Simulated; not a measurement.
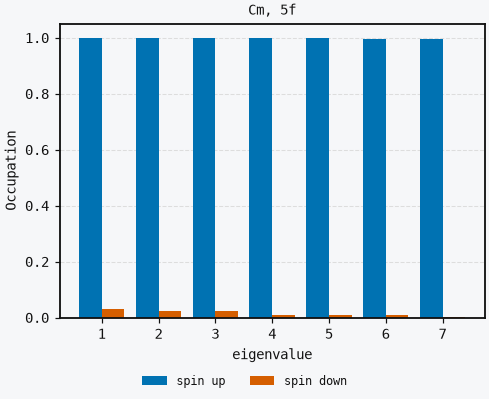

Eigenvalues of the local occupation matrix of the f shell (Löwdin-orthogonalised atomic projectors). System: LiCmS₂, space group R-3m (No. 166), 4 atoms in the cell, NaFeO2 type. Level of theory: DFT PBE+U, scalar-relativistic, plane waves, PAW, Ueff = 4 eV on Cm f, spin-polarised, 6×6×6 k mesh, 420 eV cutoff, Gaussian smearing of 0.05 eV.

Counting eigenvalues over 0.6 as filled, Cm has 7 filled f states (f⁷), 7 up and 0 down; the eigenvalues sum to 7.1.

The run may have settled in a state above the lowest, so this need not be the ground state. The structure was built from a prototype or by substitution, so it need not be a known phase. The k mesh is coarse for this system. Spin-orbit coupling is left out, which matters for Cm.

Timing: the PBE+U single point behind this (4 atoms in its input) needed 5.6 s of wall time on 2 threads (processor not recorded). The program was a development build.
